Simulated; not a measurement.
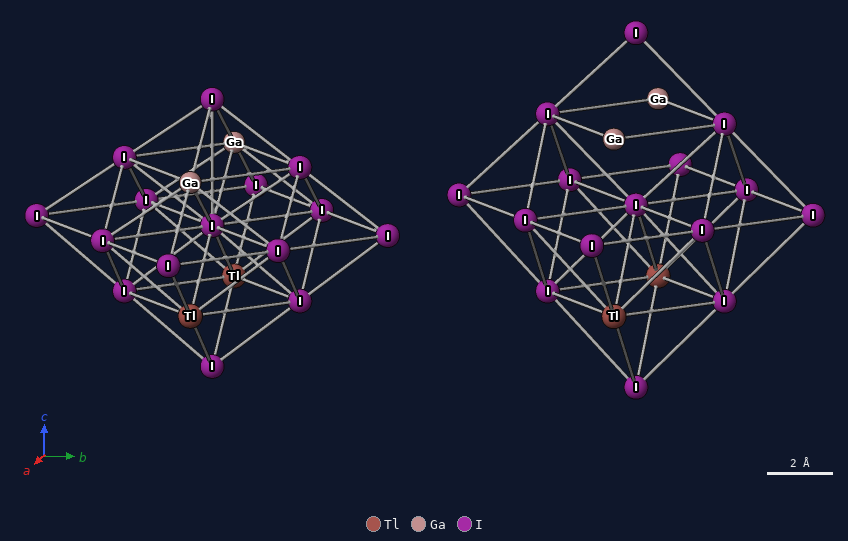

Two geometries of solid TlGaI$_{6}$ (built on the AlSiNi6-123 type type), drawn at one scale. One is the start of a relaxation, the other its converged end. A ball-and-stick model of the atoms within 5.8 Å of the atom that moves most (axes of the cell of the calculation), seen slightly off an axis.

These are results of DFT, PBEsol, plane waves, PAW, not measurements. Set-up: plane-wave cutoff 420 eV; k-point mesh 4 × 4 × 2; occupations fermi dirac; smearing width 0.03 eV; no spin polarisation; cell and atoms relaxed; force threshold 0.01 eV/Å; at most 120 steps.

**Which one is relaxed?**

The left one is the relaxed one. Over 9 accepted moves (10 points after the start) the energy falls by 226 meV per atom. Largest force component: 0.1 eV/Å at the start, 0.0018 eV/Å at the end. Pressure: −3.33 GPa at the start and 0.00 GPa at the end. The SCF was repeated once at an unchanged geometry on a basis and grid sized afresh for the cell, which shifted the energy by 0.8 meV per atom at most. The largest moves relative to the cell, 0.057 Å, are those of I atoms. Ga and Tl stay in place. The drawn cell changes as follows: a = b 5.631 → 5.583 Å (−0.8 %), c 11.241 → 8.472 Å (−24.6 %); the volume changes by −25.9 %. Among the contacts that change: I–I 5.463 → 4.002 Å, I–I 3.923 → 3.435 Å, Ga–I 3.923 → 3.435 Å, I–I 4.034 → 3.576 Å. The space group stays P4/mmm (No. 123). Cost: 2.7 min on 4 threads of Intel(R) Xeon(R) Processor @ 2.50GHz (Skylake/Cascade Lake), with other jobs on the host, peak memory 1.1 GiB.

Limits of the set-up: without a dispersion correction the spacing of layers or molecules that only dispersion holds together is unreliable.
